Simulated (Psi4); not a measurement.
# PBE/def2-SVP run of C2H5NO (Acetaldoxime)

Aim: the energy change on altering one bond length of C2H5NO (Acetaldoxime) at PBE/def2-SVP, from 2 runs. 

The results are computed with Psi4 1.11.

## (1) The system as given

C2H5NO has 9 atoms, charge 0, and is taken as a singlet. SMILES: `C/C=N/O`. Geometry: relaxed at PBE0-D4/def2-TZVP. This is one conformer, not always the lowest.

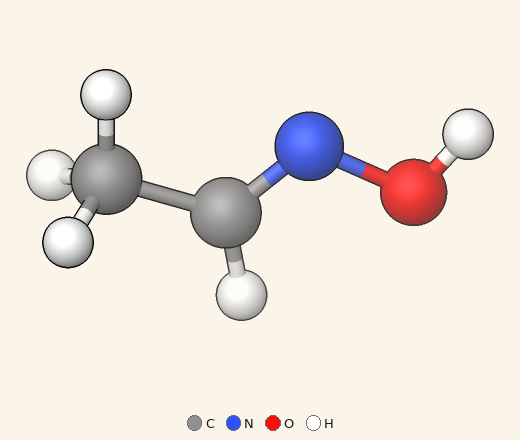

Viewed from a chosen angle; carbon grey, nitrogen blue, oxygen red, hydrogen white.

## (2) The energy at PBE/def2-SVP

calc.dat reads:

```
memory 2200 MB

molecule system {
  0 1
  C     -0.999280     0.587920     0.688160
  C     -0.158930    -0.219510    -0.230580
  N      1.101880    -0.122630    -0.187900
  O      1.712900    -0.949740    -1.116540
  H     -1.619700    -0.060530     1.313900
  H     -0.373670     1.207730     1.329990
  H     -1.679180     1.232480     0.123170
  H     -0.631750    -0.898110    -0.944170
  H      2.647720    -0.777630    -0.976020
  units angstrom
  symmetry c1
  no_reorient
  no_com
}

set reference rks
set puream true
set e_convergence 1e-09
set d_convergence 1e-08
set scf_type pk
set dft_radial_points 99
set dft_spherical_points 590

energy('pbe/def2-SVP')
```

Launch:

```
$ psi4 calc.dat calc.out -n 1
```

calc.out:

```text
[...]
  Running in c1 symmetry.
[...]
  Nuclear repulsion =  118.021263467320495
[...]
  Multiplicity = 1
[...]
  Nalpha       = 16
  Nbeta        = 16
[...]
    Number of basis functions: 81
[...]
   @RKS iter   1:  -208.38033449974210   -7.90542e-02   1.00271e-02 DIIS/ADIIS
[...]
   @RKS iter  12:  -208.73070082183210   -7.38964e-13   3.23035e-09 DIIS
[...]
    Orbital Energies [Eh]
    ---------------------
    Doubly Occupied:
       1A    -18.787266     2A    -14.027327     3A     -9.917415
       4A     -9.897573     5A     -0.983867     6A     -0.777856
       7A     -0.648928     8A     -0.504537     9A     -0.479064
      10A     -0.398130    11A     -0.385339    12A     -0.357169
      13A     -0.340610    14A     -0.334604    15A     -0.222510
      16A     -0.210241
[...]
  @RKS Final Energy:  -208.73070082183210
   => Energetics <=
    Nuclear Repulsion Energy =            118.0212634673204946
    One-Electron Energy =                -517.0190501238898833
    Two-Electron Energy =                 218.1731446576478675
    DFT Exchange-Correlation Energy =     -27.9060588229105946
    Empirical Dispersion Energy =           0.0000000000000000
    VV10 Nonlocal Energy =                  0.0000000000000000
    Total Energy =                       -208.7307008218321016
[...]
 Multipole Moments:
 ------------------------------------------------------------------------------------
     Multipole            Electronic (a.u.)      Nuclear  (a.u.)        Total (a.u.)
 ------------------------------------------------------------------------------------
 L = 1.  Multiply by 2.5417464519 to convert [e a0] to [Debye]
 Dipole X            :        -24.2988387           24.2083743           -0.0904644
 Dipole Y            :         10.5156452          -10.4727299            0.0429153
 Dipole Z            :         12.6277617          -12.5766376            0.0511241
 Magnitude           :                                                    0.1124242
[...]
```

Wall time 14 s (1 thread of Intel Xeon 6975P-C (Granite Rapids), shared host); peak memory 1.3 GiB.

## (3) The distorted shape: energy and forces at PBE/def2-SVP

c2h5no.xyz reads:

```xyz
9
C2H5NO
C     -1.312093     0.278007     0.367237
C     -0.471743    -0.529423    -0.551503
N      0.789067    -0.432543    -0.508823
O      1.400087    -1.259653    -1.437463
H     -1.932513    -0.370443     0.992977
H     -0.373670     1.207730     1.329990
H     -1.991993     0.922567    -0.197753
H     -0.944563    -1.208023    -1.265093
H      2.334907    -1.087543    -1.296943
```

run.py reads:

```python
import psi4

psi4.set_memory('2200 MB')
psi4.set_num_threads(1)
psi4.set_output_file('run.log', False)

with open('c2h5no.xyz') as f:
    atoms = ''.join(f.readlines()[2:])
mol = psi4.geometry('0 1\n' + atoms + 'symmetry c1\nno_reorient\nno_com')

psi4.set_options({
    'reference': 'rks',
    'puream': True,
    'e_convergence': 1e-09,
    'd_convergence': 1e-08,
    'scf_type': 'pk',
    'dft_radial_points': 99,
    'dft_spherical_points': 590,
})

e_tot, wfn = psi4.gradient("pbe/def2-SVP", return_wfn=True)
psi4.oeprop(wfn, "QUADRUPOLE", "LOWDIN_CHARGES", "MULLIKEN_CHARGES")
print('gradient / Eh bohr^-1')
print(e_tot.np.round(6))
print(f'energy = {wfn.energy():.10f} Eh')
```

Launch:

```
$ python run.py
```

run.log, cut to the lines that bear on the results:

```text
[...]
  Running in c1 symmetry.
[...]
  Nuclear repulsion =  116.460086521186639
[...]
  Multiplicity = 1
[...]
  Nalpha       = 16
  Nbeta        = 16
[...]
    Number of basis functions: 81
[...]
   @RKS iter   1:  -208.25608363137471   -8.77234e-02   1.03861e-02 ADIIS/DIIS
[...]
   @RKS iter  13:  -208.66127482437213   -2.89901e-12   3.56213e-09 DIIS
[...]
    Orbital Energies [Eh]
    ---------------------
    Doubly Occupied:
       1A    -18.789672     2A    -14.030705     3A     -9.933210
       4A     -9.922936     5A     -0.986658     6A     -0.779850
       7A     -0.641681     8A     -0.502704     9A     -0.477755
      10A     -0.395859    11A     -0.389325    12A     -0.358903
      13A     -0.343867    14A     -0.282241    15A     -0.225218
      16A     -0.213242
[...]
  @RKS Final Energy:  -208.66127482437213
   => Energetics <=
    Nuclear Repulsion Energy =            116.4600865211866392
    One-Electron Energy =                -513.8446119655242228
    Two-Electron Energy =                 216.4991293443464428
    DFT Exchange-Correlation Energy =     -27.7758787243810303
    Empirical Dispersion Energy =           0.0000000000000000
    VV10 Nonlocal Energy =                  0.0000000000000000
    Total Energy =                       -208.6612748243721285
[...]
  -Total Gradient:
     Atom            X                  Y                   Z
    ------   -----------------  -----------------  -----------------
       1       -0.045087734029    -0.037549533976    -0.038530179551
       2        0.012911087950    -0.012219906370    -0.013912018154
       3       -0.028913598799    -0.001580334446    -0.000280614689
       4        0.009321979645     0.006179012490     0.006248225552
       5        0.003121508554     0.002680638351    -0.012368826437
       6        0.050116561155     0.050155464736     0.051962243859
       7        0.003817126576    -0.012378360834     0.001499278886
       8        0.007734936938     0.007644958561     0.007919738167
       9       -0.013026462586    -0.002932918238    -0.002538683871
[...]
 Multipole Moments:
 ------------------------------------------------------------------------------------
[...]
```

Standard output:

```text
gradient / Eh bohr^-1
[[-0.045088 -0.03755  -0.03853 ]
 [ 0.012911 -0.01222  -0.013912]
 [-0.028914 -0.00158  -0.000281]
 [ 0.009322  0.006179  0.006248]
 [ 0.003122  0.002681 -0.012369]
 [ 0.050117  0.050155  0.051962]
 [ 0.003817 -0.012378  0.001499]
 [ 0.007735  0.007645  0.00792 ]
 [-0.013026 -0.002933 -0.002539]]
energy = -208.6612748244 Eh
```

Run time: 17 s. Hardware: 1 thread of Intel Xeon 6975P-C (Granite Rapids), shared host; peak memory 1.3 GiB.

## (4) What came out

Level: PBE/def2-SVP.

```
                                                         quantity          value
                                        first shape: total energy  -208.73070 Eh
                                       first shape: dipole moment         0.29 D
                                         first shape: HOMO energy       -5.72 eV
                                         first shape: LUMO energy       -0.62 eV
                                       first shape: HOMO–LUMO gap        5.10 eV
                                    distorted shape: total energy  -208.66127 Eh
                                   distorted shape: dipole moment         0.39 D
                                     distorted shape: HOMO energy       -5.80 eV
                                     distorted shape: LUMO energy       -1.01 eV
                                   distorted shape: HOMO–LUMO gap        4.79 eV
                        distorted shape: largest force on an atom     4.520 eV/Å
energy change with the C1–H6 bond stretched from 1.090 to 1.635 Å       1.889 eV
```

In words: With the C1–H6 bond stretched from 1.090 to 1.635 Å the energy rises by 1.89 eV (182 kJ/mol). The first shape isn't relaxed at this level, so the change isn't measured from a minimum.
